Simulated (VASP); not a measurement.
# BAs(110), from face to face

A slab of BAs with (110) faces, 18 atoms in 9 layers, relaxed. Calculated in VASP with the r²SCAN functional (a plane-wave cutoff of 360 eV and 7 × 5 × 1 k-points). The map gives the density of states of the atoms at each height, an atom.

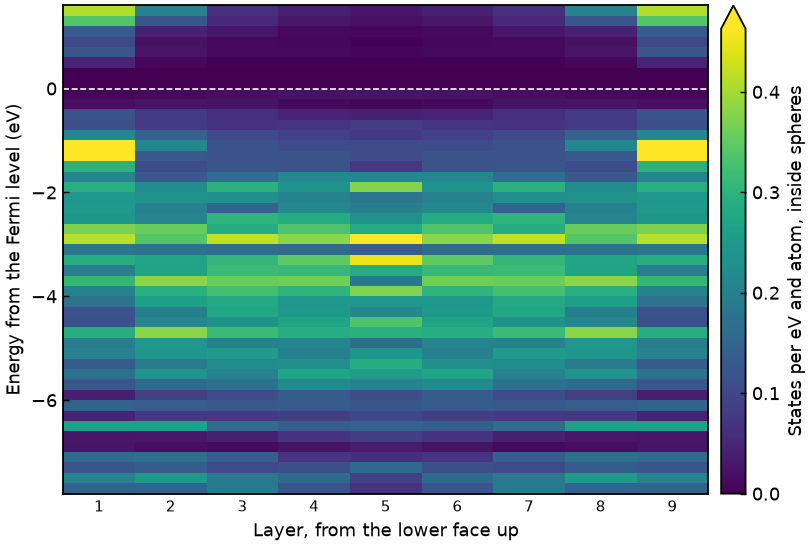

The slab's gap is 0.52 eV, that of the bulk crystal 1.40 eV in the same calculation: the faces bring states into the gap. r²SCAN gaps are as a rule too small.

The run (VASP, SCF and bands, r2SCAN, BAs, 18 atoms, k-mesh 7×5×1, cutoff 360 eV) took 6.1 min on 4 MPI ranks of Intel Xeon Platinum 8488C (Sapphire Rapids), shared host.
